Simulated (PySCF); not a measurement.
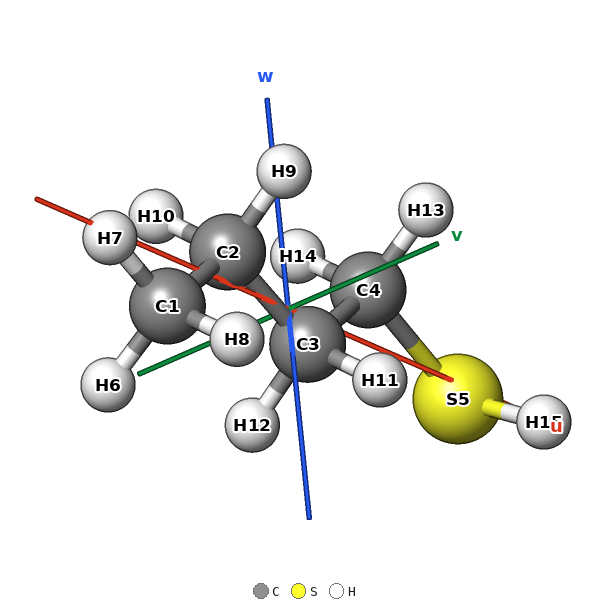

The lines u, v and w are the principal axes of the static dipole polarisability. The computed structure is the end point of a PBE0-D3(BJ)/def2-SVP optimisation. No frequency run is at hand to confirm it as a minimum. Method: PBE0/def2-SVPD (PySCF 2.14.0).

### Along which axis is the molecule most polarisable, and along which least?

Most along u (close to the long direction C1···S5), least along v.

### Give the three principal values.

u 90.2, v 63.0, w 67.6 bohr³; mean 73.6, anisotropy 25.2 bohr³.

The TDDFT PBE0/def2-SVPD run behind this (15 atoms in its input) took 51 s of wall time on one thread of Arm Neoverse V1, with a peak memory of 0.85 GiB. The host was shared with other jobs.
